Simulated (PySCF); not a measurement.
# C2H6OSSi2: one change and its effect

System: C2H6OSSi2.
Method of run A: GIAO PBE0/6-31G NMR shielding, non-relativistic, gas phase (PySCF 2.14.0).

The geometry comes from this level: PBE0-D3(BJ)/def2-SVP. Text and figures count atoms from 1; the logs count them from 0 in places.

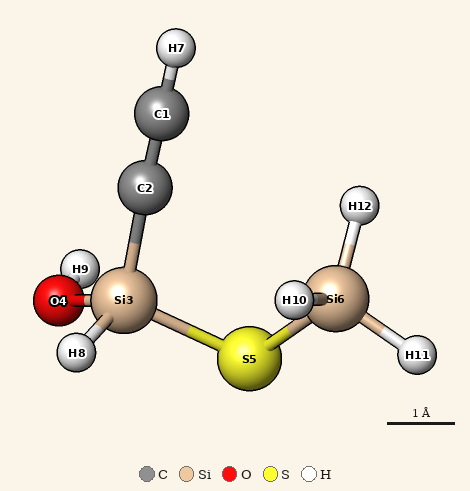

Fig. 1: The input geometry (ball-and-stick view, seen at a tilt; atoms are numbered from 1 in the order of the input). Bond lengths as drawn: C–C 1.22 Å, C–H 1.08 Å, C–Si 1.84 Å, H–O 0.96 Å, H–Si 1.48 to 1.49 Å, O–Si 1.65 Å and S–Si 2.15 Å.

Input, run A:
```
{"job": {"kind": "nmr", "xc": "PBE0", "basis": "6-31G", "pop": true}, "charge": 0, "multiplicity": 1}
C      1.164762    -1.259636     1.266473
C      1.148028    -0.475455     0.335072
Si     1.059791     0.710671    -1.062302
O      2.168205     0.367532    -2.238884
S     -0.913155     0.594401    -1.901496
Si    -2.090937     0.164419    -0.148931
H      1.186169    -1.952612     2.089318
H      1.385509     2.073635    -0.585827
H      2.100730    -0.494285    -2.662008
H     -1.685272     1.032922     0.994220
H     -3.492175     0.478471    -0.549183
H     -1.993784    -1.268564     0.248549
```

The first line tells a small driver script what to run in PySCF; the rest is the geometry in Å.

Launched with:
```bash
OMP_NUM_THREADS=1 python <driver script> task.json out
```

Hardware: 1 CPU thread, shared host.

Output (run A):
```
coarse grid: 11856 points
cycle   1  E = -1131.4193063065  dE =  6.685e-01  |g| = 7.280e-01  |ddm| = 3.396e+00
cycle   2  E = -1131.2617671604  dE =  1.575e-01  |g| = 1.158e+00  |ddm| = 2.177e+00
cycle   3  E = -1131.5402166208  dE = -2.784e-01  |g| = 1.276e-01  |ddm| = 1.427e+00
cycle   4  E = -1131.5446075317  dE = -4.391e-03  |g| = 3.391e-02  |ddm| = 2.137e-01
cycle   5  E = -1131.5449056399  dE = -2.981e-04  |g| = 1.765e-02  |ddm| = 6.460e-02
cycle   6  E = -1131.5449819189  dE = -7.628e-05  |g| = 5.787e-03  |ddm| = 1.972e-02
cycle   7  E = -1131.5449903674  dE = -8.448e-06  |g| = 1.582e-03  |ddm| = 7.447e-03
final grid: 101456 points
cycle   8  E = -1131.4683868726  dE = -6.742e-06  |g| = 5.491e-03  |ddm| = 1.826e-02
cycle   9  E = -1131.4683757242  dE =  1.115e-05  |g| = 8.836e-03  |ddm| = 1.530e-02
cycle  10  E = -1131.4683939369  dE = -1.821e-05  |g| = 1.662e-03  |ddm| = 9.300e-03
cycle  11  E = -1131.4683946765  dE = -7.396e-07  |g| = 2.810e-04  |ddm| = 1.662e-03
cycle  12  E = -1131.4683946943  dE = -1.787e-08  |g| = 6.919e-05  |ddm| = 3.081e-04
cycle  13  E = -1131.4683946956  dE = -1.256e-09  |g| = 2.189e-05  |ddm| = 1.307e-04
cycle  14  E = -1131.4683946958  dE = -1.669e-10  |g| = 3.881e-06  |ddm| = 3.905e-05
converged SCF energy = -1131.4683946958

GIAO shielding tensors (ppm)
atom      isotropic    diamagn.    paramagn.     s11        s22        s33       span
  0 C      102.006     275.550    -173.543     32.934     34.101    238.984    206.050
  1 C      121.161     276.320    -155.159     35.422     36.933    291.129    255.706
  2 Si     433.310     878.503    -445.193    378.642    432.589    488.698    110.056
  3 O      289.932     392.809    -102.876    263.268    290.158    316.371     53.103
  4 S      838.011    1059.062    -221.051    711.396    859.429    943.208    231.813
  5 Si     472.683     881.654    -408.971    435.703    466.121    516.226     80.523
  6 H       29.735      29.674       0.060     25.142     25.776     38.287     13.145
  7 H       27.050      28.323      -1.273     23.079     24.322     33.749     10.670
  8 H       31.787      28.543       3.245     24.436     27.860     43.066     18.631
  9 H       28.522      30.469      -1.947     24.725     26.757     34.083      9.358
 10 H       28.324      29.350      -1.026     24.063     25.681     35.228     11.165
 11 H       28.308      30.834      -2.527     24.203     26.645     34.076      9.873
```

Run B used a changed input.

The two runs side by side:

```tsv
quantity	run A	run B
outcome	converged	converged
total energy (hartree)	−1131.468395	−1118.555899
HOMO (eV)	−7.48	−3.58
LUMO (eV)	−0.59	4.24
dipole moment (D)	3.65	1.21
shielding of C1 (ppm)	102.0	151.7
shielding of C2 (ppm)	121.2	170.5
shielding of Si3 (ppm)	433.3	530.4
shielding of O4 (ppm)	289.9	401.9
shielding of S5 (ppm)	838.0	1017.7
shielding of Si6 (ppm)	472.7	568.0
shielding of H9 (ppm)	31.8	35.4
SCF iterations	14	13
basis functions	78	48
wall time (shared host)	16 s	8 s
```

What was changed in the input?

The change (lines with − go, lines with + come):
```diff
-"basis": "6-31G"
+"basis": "STO-3G"
```

The total energy of run B is 8102.7 kcal/mol higher, which measures the change of settings and not a stability. The HOMO goes from −7.48 to −3.58 eV. The LUMO goes from −0.59 to 4.24 eV. The dipole moment goes from 3.65 to 1.21 D. Of all shieldings, the largest change is that of S5, by +179.6 ppm. The SCF takes 13 iterations against 14. The basis functions go from 78 to 48.

Output (run B):
```
coarse grid: 11856 points
cycle   1  E = -1118.4465264714  dE =  1.771e-01  |g| = 6.292e-01  |ddm| = 4.394e+00
cycle   2  E = -1118.3978065000  dE =  4.872e-02  |g| = 7.919e-01  |ddm| = 2.214e+00
cycle   3  E = -1118.5960359515  dE = -1.982e-01  |g| = 1.544e-01  |ddm| = 1.262e+00
cycle   4  E = -1118.6007453348  dE = -4.709e-03  |g| = 9.594e-02  |ddm| = 2.558e-01
cycle   5  E = -1118.6031515109  dE = -2.406e-03  |g| = 1.680e-02  |ddm| = 1.093e-01
cycle   6  E = -1118.6032507122  dE = -9.920e-05  |g| = 3.099e-03  |ddm| = 3.298e-02
cycle   7  E = -1118.6032550178  dE = -4.306e-06  |g| = 4.039e-04  |ddm| = 7.244e-03
final grid: 101456 points
cycle   8  E = -1118.5558967762  dE = -5.853e-06  |g| = 2.319e-03  |ddm| = 1.267e-02
cycle   9  E = -1118.5558972817  dE = -5.055e-07  |g| = 2.102e-03  |ddm| = 8.367e-03
cycle  10  E = -1118.5558989869  dE = -1.705e-06  |g| = 2.549e-04  |ddm| = 3.960e-03
cycle  11  E = -1118.5558990012  dE = -1.426e-08  |g| = 1.519e-04  |ddm| = 4.189e-04
cycle  12  E = -1118.5558990074  dE = -6.231e-09  |g| = 2.258e-05  |ddm| = 1.649e-04
cycle  13  E = -1118.5558990076  dE = -1.583e-10  |g| = 6.411e-06  |ddm| = 4.350e-05
converged SCF energy = -1118.5558990076

GIAO shielding tensors (ppm)
atom      isotropic    diamagn.    paramagn.     s11        s22        s33       span
  0 C      151.683     267.375    -115.692    100.771    101.797    252.481    151.710
  1 C      170.533     268.997     -98.464    106.553    113.060    291.986    185.433
  2 Si     530.359     869.339    -338.980    459.771    529.324    601.984    142.212
  3 O      401.919     372.721      29.198    286.904    425.401    493.451    206.548
  4 S     1017.657    1046.610     -28.953    949.711   1016.858   1086.401    136.689
  5 Si     568.027     870.793    -302.766    527.140    547.867    629.076    101.936
  6 H       29.997      31.974      -1.978     24.889     25.504     39.597     14.709
  7 H       29.705      31.301      -1.596     25.705     26.624     36.786     11.080
  8 H       35.412      29.128       6.284     27.903     32.744     45.589     17.687
  9 H       30.843      33.703      -2.860     26.773     29.174     36.582      9.809
 10 H       30.660      30.032       0.628     26.257     27.707     38.015     11.759
 11 H       30.724      33.399      -2.675     26.667     29.013     36.491      9.824
```

Hardware for the timed runs behind this: one thread of Arm Neoverse N1. The machines were shared with other jobs.
